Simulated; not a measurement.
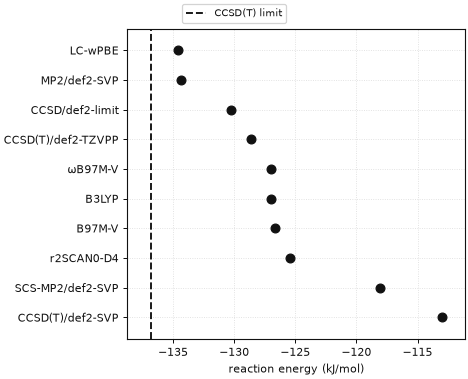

Electronic reaction energy of Si₂H₅OF (O[SiH](F)[SiH3]) + HO ([OH]) [doublet] → Si₂H₄OF (O[SiH](F)[SiH2]) [doublet] + H₂O (O) (SMILES in brackets) at several levels (functionals in def2-TZVPP unless a basis is named), isolated molecules at PBE0-D4 triple-zeta geometries, minima by their frequencies, no zero-point or thermal terms. The line is frozen-core CCSD(T) at the basis limit (MP2 extrapolated from triple and quadruple zeta, plus CCSD(T) less MP2 in a smaller set). No dispersion term is added to LC-wPBE and B3LYP. The distance of MP2/def2-SVP, CCSD(T)/def2-TZVPP, SCS-MP2/def2-SVP and CCSD(T)/def2-SVP to the limit includes basis error. The limit lies 8.2 kJ/mol from CCSD(T)/def2-TZVPP, so the line itself is uncertain by a part of that.

### What range do the values span, the line included?

From −136.8 kJ/mol (CCSD(T) limit) to −113.0 kJ/mol (CCSD(T)/def2-SVP).

### Give the values.

```csv
level,kJ/mol,less CCSD(T) limit
LC-wPBE,−134.6,2.2
MP2/def2-SVP,−134.4,2.4
CCSD/def2-limit,−130.2,6.6
CCSD(T)/def2-TZVPP,−128.7,8.2
ωB97M-V,−127.0,9.8
B3LYP,−126.9,9.9
B97M-V,−126.7,10.1
r2SCAN0-D4,−125.4,11.4
SCS-MP2/def2-SVP,−118.0,18.8
CCSD(T)/def2-SVP,−113.0,23.8
CCSD(T) limit,−136.8,0.0
```
